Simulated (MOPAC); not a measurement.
## C$_{8}$H$_{20}$MoO$_{4}$: property calculation (part 1 of 3)

C$_{8}$H$_{20}$MoO$_{4}$ (Mo(OEt)4), multiplicity 3, SMILES CC[O][Mo]([O]CC)([O]CC)[O]CC, computed with PM6-D3H4, unrestricted, dispersion D3H4, COSMO solvent dmso (MOPAC 23.2.5).

The geometry was optimised with PM6-D3H4.

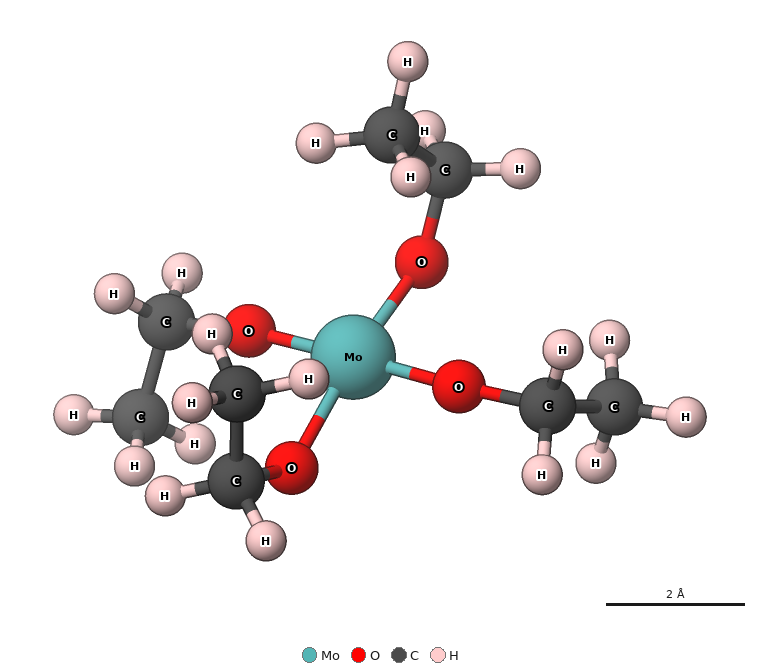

The structure as given in the input (ball-and-stick view, seen at a tilt). Sticks mark near contacts.

## Input file (c8h20moo4.mop)
```
PM6-D3H4 DISP PL 1SCF UHF PI TRIPLET EPS=46.8 AUX(PRECISION=6) THREADS=1
PM6-D3H4 properties

Mo    -0.150138 +1     0.264113 +1     0.180830 +1
O      1.117765 +1     0.138248 +1     1.457872 +1
C      1.979274 +1     0.013169 +1     2.574671 +1
C      1.125232 +1     0.149230 +1     3.829783 +1
H      2.446769 +1    -0.997398 +1     2.486005 +1
H      2.727861 +1     0.835864 +1     2.479686 +1
H      1.744653 +1    -0.011807 +1     4.739281 +1
H      0.664365 +1     1.164922 +1     3.870139 +1
H      0.298237 +1    -0.601632 +1     3.802163 +1
O      0.865535 +1     1.749159 +1    -0.698779 +1
C      1.781570 +1     1.779186 +1    -1.762700 +1
C      2.194723 +1     0.352837 +1    -2.143831 +1
H      1.263968 +1     2.287627 +1    -2.611246 +1
H      2.653911 +1     2.369994 +1    -1.396818 +1
H      2.902984 +1     0.360695 +1    -2.997558 +1
H      2.674669 +1    -0.147691 +1    -1.267911 +1
H      1.285198 +1    -0.237991 +1    -2.423993 +1
O     -1.453958 +1     0.444522 +1    -1.053745 +1
C     -2.454982 +1     0.758452 +1    -2.004716 +1
C     -2.581395 +1     2.276685 +1    -2.056931 +1
H     -2.103684 +1     0.328435 +1    -2.973279 +1
H     -3.389429 +1     0.268081 +1    -1.639583 +1
H     -3.322268 +1     2.577297 +1    -2.830258 +1
H     -2.906256 +1     2.665485 +1    -1.062537 +1
H     -1.588564 +1     2.729101 +1    -2.296290 +1
O     -1.327561 +1    -0.946670 +1     1.261664 +1
C     -1.427977 +1    -2.344711 +1     1.347332 +1
C     -0.634801 +1    -3.002864 +1     0.212554 +1
H     -1.011504 +1    -2.629396 +1     2.343583 +1
H     -2.515343 +1    -2.582017 +1     1.267114 +1
H     -0.734579 +1    -4.106809 +1     0.252383 +1
H     -1.008883 +1    -2.629521 +1    -0.772209 +1
H      0.445854 +1    -2.724012 +1     0.298502 +1
```

Hardware: 1 thread of Arm Neoverse N1, 98 GiB of memory available, shared host.

Launched with:
```bash
mopac c8h20moo4.mop
```

## The program's output
```
MOPAC v23.2.5
PM6-D3H4 CALCULATION RESULTS

 *  PM6-D3H4   - CORRECT DISPERSION AND HYDROGEN BOND TERMS USING THE D3H4 METHOD
 *  TRIPLET    - SPIN STATE DEFINED AS A TRIPLET
 *  UHF        - UNRESTRICTED HARTREE-FOCK CALCULATION
 *  EPS=46.8   - USE COSMO IMPLICIT SOLVATION MODEL
 *  1SCF       - DO 1 SCF AND THEN STOP
 *  THREADS=1  - MULTI-THREADING NOT USED
 *  AUX        - OUTPUT AUXILIARY INFORMATION
 *  DISP       - PRINT DISPERSION AND HYDROGEN BOND ENERGIES
 *  PI         - BONDS MATRIX, SPLIT INTO SIGMA-PI-DELL COMPONENTS, TO BE PRINTED
 *  PL         - MONITOR CONVERGENCE IN DENSITY MATRIX
PM6-D3H4 DISP PL 1SCF UHF PI TRIPLET EPS=46.8 AUX(PRECISION=6) THREADS=1
 PM6-D3H4 properties

   ATOM   CHEMICAL          X               Y               Z
  NUMBER   SYMBOL      (ANGSTROMS)     (ANGSTROMS)     (ANGSTROMS)

     1      Mo         -0.15013800  *   0.26411300  *   0.18083000  *
     2       O          1.11776500  *   0.13824800  *   1.45787200  *
     3       C          1.97927400  *   0.01316900  *   2.57467100  *
     4       C          1.12523200  *   0.14923000  *   3.82978300  *
     5       H          2.44676900  *  -0.99739800  *   2.48600500  *
     6       H          2.72786100  *   0.83586400  *   2.47968600  *
     7       H          1.74465300  *  -0.01180700  *   4.73928100  *
     8       H          0.66436500  *   1.16492200  *   3.87013900  *
     9       H          0.29823700  *  -0.60163200  *   3.80216300  *
    10       O          0.86553500  *   1.74915900  *  -0.69877900  *
    11       C          1.78157000  *   1.77918600  *  -1.76270000  *
    12       C          2.19472300  *   0.35283700  *  -2.14383100  *
    13       H          1.26396800  *   2.28762700  *  -2.61124600  *
    14       H          2.65391100  *   2.36999400  *  -1.39681800  *
    15       H          2.90298400  *   0.36069500  *  -2.99755800  *
    16       H          2.67466900  *  -0.14769100  *  -1.26791100  *
    17       H          1.28519800  *  -0.23799100  *  -2.42399300  *
    18       O         -1.45395800  *   0.44452200  *  -1.05374500  *
    19       C         -2.45498200  *   0.75845200  *  -2.00471600  *
    20       C         -2.58139500  *   2.27668500  *  -2.05693100  *
    21       H         -2.10368400  *   0.32843500  *  -2.97327900  *
    22       H         -3.38942900  *   0.26808100  *  -1.63958300  *
    23       H         -3.32226800  *   2.57729700  *  -2.83025800  *
    24       H         -2.90625600  *   2.66548500  *  -1.06253700  *
    25       H         -1.58856400  *   2.72910100  *  -2.29629000  *
    26       O         -1.32756100  *  -0.94667000  *   1.26166400  *
    27       C         -1.42797700  *  -2.34471100  *   1.34733200  *
    28       C         -0.63480100  *  -3.00286400  *   0.21255400  *
    29       H         -1.01150400  *  -2.62939600  *   2.34358300  *
    30       H         -2.51534300  *  -2.58201700  *   1.26711400  *
    31       H         -0.73457900  *  -4.10680900  *   0.25238300  *
    32       H         -1.00888300  *  -2.62952100  *  -0.77220900  *
    33       H          0.44585400  *  -2.72401200  *   0.29850200  *

          CARTESIAN COORDINATES

    NO.       ATOM           X           Y           Z

     1        Mo         -0.1501      0.2641      0.1808
     2         O          1.1178      0.1382      1.4579
     3         C          1.9793      0.0132      2.5747
     4         C          1.1252      0.1492      3.8298
     5         H          2.4468     -0.9974      2.4860
     6         H          2.7279      0.8359      2.4797
     7         H          1.7447     -0.0118      4.7393
     8         H          0.6644      1.1649      3.8701
     9         H          0.2982     -0.6016      3.8022
    10         O          0.8655      1.7492     -0.6988
    11         C          1.7816      1.7792     -1.7627
    12         C          2.1947      0.3528     -2.1438
    13         H          1.2640      2.2876     -2.6112
    14         H          2.6539      2.3700     -1.3968
    15         H          2.9030      0.3607     -2.9976
    16         H          2.6747     -0.1477     -1.2679
    17         H          1.2852     -0.2380     -2.4240
    18         O         -1.4540      0.4445     -1.0537
    19         C         -2.4550      0.7585     -2.0047
    20         C         -2.5814      2.2767     -2.0569
    21         H         -2.1037      0.3284     -2.9733
    22         H         -3.3894      0.2681     -1.6396
    23         H         -3.3223      2.5773     -2.8303
    24         H         -2.9063      2.6655     -1.0625
    25         H         -1.5886      2.7291     -2.2963
    26         O         -1.3276     -0.9467      1.2617
    27         C         -1.4280     -2.3447      1.3473
    28         C         -0.6348     -3.0029      0.2126
    29         H         -1.0115     -2.6294      2.3436
    30         H         -2.5153     -2.5820      1.2671
    31         H         -0.7346     -4.1068      0.2524
    32         H         -1.0089     -2.6295     -0.7722
    33         H          0.4459     -2.7240      0.2985

           Empirical Formula: C8 H20 O4 Mo  =    33 atoms

      MOLECULAR POINT GROUP   :   C2

 TRIPLET STATE CALCULATION

          UHF CALCULATION, NO. OF ALPHA ELECTRONS =   42
                           NO. OF BETA  ELECTRONS =   40
 ITERATION   1 PLS= 0.100E+01 0.000E+00 ENERGY    13240.845414 DELTAE    0.0000000
 ITERATION   2 PLS= 0.294E+00 0.842E+00 ENERGY      275.239654 DELTAE    0.0000000
 ITERATION   3 PLS= 0.113E+00 0.100E+00 ENERGY       11.296377 DELTAE -263.9432775
 ITERATION   4 PLS= 0.636E-01 0.516E-01 ENERGY     -183.460463 DELTAE -194.7568395
 ITERATION   5 PLS= 0.351E-01 0.190E-01 ENERGY      -92.962157 DELTAE   90.4983052
 ITERATION   6 PLS= 0.632E-01 0.216E-01 ENERGY     -106.737719 DELTAE  -13.7755618
 ITERATION   7 PLS= 0.456E-01 0.191E-02 ENERGY     -171.836349 DELTAE  -65.0986298
 ITERATION   8 PLS= 0.651E-01 0.273E-01 ENERGY     -117.527322 DELTAE   54.3090274
 ITERATION   9 PLS= 0.452E-01 0.125E-01 ENERGY     -121.161864 DELTAE   -3.6345424
 ITERATION  10 PLS= 0.691E-01 0.444E-02 ENERGY     -152.881676 DELTAE  -31.7198118
 ITERATION  11 PLS= 0.140E+00 0.825E-02 ENERGY     -156.003448 DELTAE   -3.1217725
 ITERATION  12 PLS= 0.135E+00 0.892E-02 ENERGY     -171.253002 DELTAE  -15.2495540
 ITERATION  13 PLS= 0.986E-01 0.115E-01 ENERGY     -256.171969 DELTAE  -84.9189667
 ITERATION  14 PLS= 0.399E-01 0.148E-01 ENERGY     -197.941372 DELTAE   58.2305972
 ITERATION  15 PLS= 0.134E-01 0.705E-02 ENERGY     -199.760894 DELTAE   -1.8195219
 ITERATION  16 PLS= 0.104E-01 0.108E-02 ENERGY     -203.901846 DELTAE   -4.1409524
 ITERATION  17 PLS= 0.870E-02 0.355E-02 ENERGY     -201.774663 DELTAE    2.1271827
 ITERATION  18 PLS= 0.400E-02 0.214E-02 ENERGY     -201.865706 DELTAE   -0.0910421
 ITERATION  19 PLS= 0.417E-02 0.585E-03 ENERGY     -202.134846 DELTAE   -0.2691402
 ITERATION  20 PLS= 0.105E-02 0.846E-03 ENERGY     -201.990681 DELTAE    0.1441647
 ITERATION  21 PLS= 0.144E-02 0.344E-03 ENERGY     -201.996479 DELTAE   -0.0057980
 ITERATION  22 PLS= 0.101E-02 0.121E-03 ENERGY     -202.021888 DELTAE   -0.0254085
 ITERATION  23 PLS= 0.529E-03 0.211E-03 ENERGY     -202.005662 DELTAE    0.0162259
 ITERATION  24 PLS= 0.248E-03 0.127E-03 ENERGY     -202.005910 DELTAE   -0.0002484
 ITERATION  25 PLS= 0.259E-03 0.252E-04 ENERGY     -202.006696 DELTAE   -0.0007858
 ITERATION  26 PLS= 0.787E-04 0.598E-04 ENERGY     -202.006263 DELTAE    0.0004328
 ITERATION   1 PLS= 0.829E-04 0.228E-04 ENERGY     -211.019614 DELTAE -311.0196144
 ITERATION   2 PLS= 0.594E-02 0.647E-02 ENERGY     -211.881495 DELTAE   -0.8618806
 ITERATION   3 PLS= 0.201E-02 0.200E-02 ENERGY     -211.997015 DELTAE   -0.1155195
 ITERATION   4 PLS= 0.984E-03 0.891E-03 ENERGY     -212.062356 DELTAE   -0.0653411
 ITERATION   5 PLS= 0.339E-03 0.137E-03 ENERGY     -212.035343 DELTAE    0.0270121
 ITERATION   6 PLS= 0.245E-03 0.663E-04 ENERGY     -212.035868 DELTAE   -0.0005246
 ITERATION   7 PLS= 0.190E-03 0.391E-04 ENERGY     -212.037320 DELTAE   -0.0014516
 ITERATION   8 PLS= 0.613E-04 0.223E-04 ENERGY     -212.036369 DELTAE    0.0009510

 -------------------------------------------------------------------------------
 PM6-D3H4 DISP PL 1SCF UHF PI TRIPLET EPS=46.8 AUX(PRECISION=6) THREADS=1
 PM6-D3H4 properties

     1SCF WAS SPECIFIED, SO BFGS WAS NOT USED
     SCF FIELD WAS ACHIEVED

                              PM6-D3H4 CALCULATION

          FINAL HEAT OF FORMATION =       -212.03638 KCAL/MOL =    -887.16021 KJ/MOL

          TOTAL ENERGY            =     -60300.71504 KCAL/MOL = ELECTRONIC ENERGY + CORE-CORE REPULSION + SOLVATION ENERGY
          ENERGY OF ATOMS         =      60068.71333 KCAL/MOL
                              SUM =       -232.00171 KCAL/MOL
          DISPERSION ENERGY       =         -5.36385 KCAL/MOL
          H - H CORRECTION ENERGY =         25.32919 KCAL/MOL
                              SUM =       -212.03638 KCAL/MOL = FINAL HEAT OF FORMATION

          VAN DER WAALS AREA      =        258.03 SQUARE ANGSTROMS

          TOTAL ENERGY            =      -2614.88649 EV
          ELECTRONIC ENERGY       =      -4051.07414 EV
          CORE-CORE REPULSION     =       1436.18764 EV

          DIELECTRIC ENERGY       =         -0.48715 EV
          COSMO AREA              =        258.03 SQUARE ANGSTROMS
          COSMO VOLUME            =        294.64 CUBIC ANGSTROMS

          IONIZATION POTENTIAL    =          8.012788 EV
          ALPHA SOMO LUMO (EV)    =         -8.013  1.400
          BETA  SOMO LUMO (EV)    =         -9.680  1.122
          NO. OF ALPHA ELECTRONS  =         42
          NO. OF BETA  ELECTRONS  =         40
          MOLECULAR WEIGHT        =        276.1836         POINT GROUP:  C2

          MOLECULAR DIMENSIONS (Angstroms)

            Atom       Atom       Distance
            H    23    H     7     9.46969
            H    30    H    14     7.60430
            H    15    H     8     5.20804

          SCF CALCULATIONS        =          2

          WALL-CLOCK TIME         =      0.113 SECONDS
          COMPUTATION TIME        =      0.113 SECONDS

   ATOM   CHEMICAL          X               Y               Z
  NUMBER   SYMBOL      (ANGSTROMS)     (ANGSTROMS)     (ANGSTROMS)

     1      Mo         -0.15013800  *   0.26411300  *   0.18083000  *
     2       O          1.11776500  *   0.13824800  *   1.45787200  *
     3       C          1.97927400  *   0.01316900  *   2.57467100  *
     4       C          1.12523200  *   0.14923000  *   3.82978300  *
     5       H          2.44676900  *  -0.99739800  *   2.48600500  *
     6       H          2.72786100  *   0.83586400  *   2.47968600  *
     7       H          1.74465300  *  -0.01180700  *   4.73928100  *
     8       H          0.66436500  *   1.16492200  *   3.87013900  *
     9       H          0.29823700  *  -0.60163200  *   3.80216300  *
    10       O          0.86553500  *   1.74915900  *  -0.69877900  *
    11       C          1.78157000  *   1.77918600  *  -1.76270000  *
    12       C          2.19472300  *   0.35283700  *  -2.14383100  *
    13       H          1.26396800  *   2.28762700  *  -2.61124600  *
    14       H          2.65391100  *   2.36999400  *  -1.39681800  *
    15       H          2.90298400  *   0.36069500  *  -2.99755800  *
    16       H          2.67466900  *  -0.14769100  *  -1.26791100  *
    17       H          1.28519800  *  -0.23799100  *  -2.42399300  *
    18       O         -1.45395800  *   0.44452200  *  -1.05374500  *
    19       C         -2.45498200  *   0.75845200  *  -2.00471600  *
    20       C         -2.58139500  *   2.27668500  *  -2.05693100  *
    21       H         -2.10368400  *   0.32843500  *  -2.97327900  *
    22       H         -3.38942900  *   0.26808100  *  -1.63958300  *
    23       H         -3.32226800  *   2.57729700  *  -2.83025800  *
    24       H         -2.90625600  *   2.66548500  *  -1.06253700  *
    25       H         -1.58856400  *   2.72910100  *  -2.29629000  *
    26       O         -1.32756100  *  -0.94667000  *   1.26166400  *
    27       C         -1.42797700  *  -2.34471100  *   1.34733200  *
    28       C         -0.63480100  *  -3.00286400  *   0.21255400  *
    29       H         -1.01150400  *  -2.62939600  *   2.34358300  *
    30       H         -2.51534300  *  -2.58201700  *   1.26711400  *
    31       H         -0.73457900  *  -4.10680900  *   0.25238300  *
    32       H         -1.00888300  *  -2.62952100  *  -0.77220900  *
    33       H          0.44585400  *  -2.72401200  *   0.29850200  *

                             CARTESIAN COORDINATES

   1   Mo       -0.150138000     0.264113000     0.180830000
   2    O        1.117765000     0.138248000     1.457872000
   3    C        1.979274000     0.013169000     2.574671000
   4    C        1.125232000     0.149230000     3.829783000
   5    H        2.446769000    -0.997398000     2.486005000
   6    H        2.727861000     0.835864000     2.479686000
   7    H        1.744653000    -0.011807000     4.739281000
   8    H        0.664365000     1.164922000     3.870139000
   9    H        0.298237000    -0.601632000     3.802163000
  10    O        0.865535000     1.749159000    -0.698779000
  11    C        1.781570000     1.779186000    -1.762700000
  12    C        2.194723000     0.352837000    -2.143831000
  13    H        1.263968000     2.287627000    -2.611246000
  14    H        2.653911000     2.369994000    -1.396818000
  15    H        2.902984000     0.360695000    -2.997558000
  16    H        2.674669000    -0.147691000    -1.267911000
  17    H        1.285198000    -0.237991000    -2.423993000
  18    O       -1.453958000     0.444522000    -1.053745000
  19    C       -2.454982000     0.758452000    -2.004716000
  20    C       -2.581395000     2.276685000    -2.056931000
  21    H       -2.103684000     0.328435000    -2.973279000
  22    H       -3.389429000     0.268081000    -1.639583000
  23    H       -3.322268000     2.577297000    -2.830258000
  24    H       -2.906256000     2.665485000    -1.062537000
  25    H       -1.588564000     2.729101000    -2.296290000
  26    O       -1.327561000    -0.946670000     1.261664000
  27    C       -1.427977000    -2.344711000     1.347332000
  28    C       -0.634801000    -3.002864000     0.212554000
  29    H       -1.011504000    -2.629396000     2.343583000
  30    H       -2.515343000    -2.582017000     1.267114000
  31    H       -0.734579000    -4.106809000     0.252383000
  32    H       -1.008883000    -2.629521000    -0.772209000
  33    H        0.445854000    -2.724012000     0.298502000

           Empirical Formula: C8 H20 O4 Mo  =    33 atoms

      MOLECULAR POINT GROUP   :   C2

          ALPHA EIGENVALUES
 -30.80601 -29.32500 -29.23842 -28.37600 -26.63408 -25.71308 -25.08677 -24.93798
 -22.25592 -21.53945 -21.27399 -20.91187 -18.06350 -17.28419 -17.24566 -16.75037
 -16.17083 -15.98408 -15.75422 -15.59897 -15.25191 -15.05091 -14.78295 -14.02740
 -13.64766 -13.41091 -13.21351 -13.00085 -12.85277 -12.64270 -12.59304 -12.40990
 -12.15924 -11.96017 -11.26361 -10.99869 -10.62551 -10.36682  -9.83815  -9.72327
  -8.86722  -8.01279   1.40017   2.22730   2.79937   2.92892   3.05102   3.41512
   3.99971   4.15323   4.15926   4.61992   4.63795   4.77400   4.96266   5.01181
   5.39011   5.39246   5.56493   5.74544   5.79119   5.80159   5.83080   5.94028
   5.95066   6.04397   6.05319   6.14451   6.17146   6.31858   6.32598   6.34201
   6.67833   6.71304   7.01866   7.10895   7.53541
```
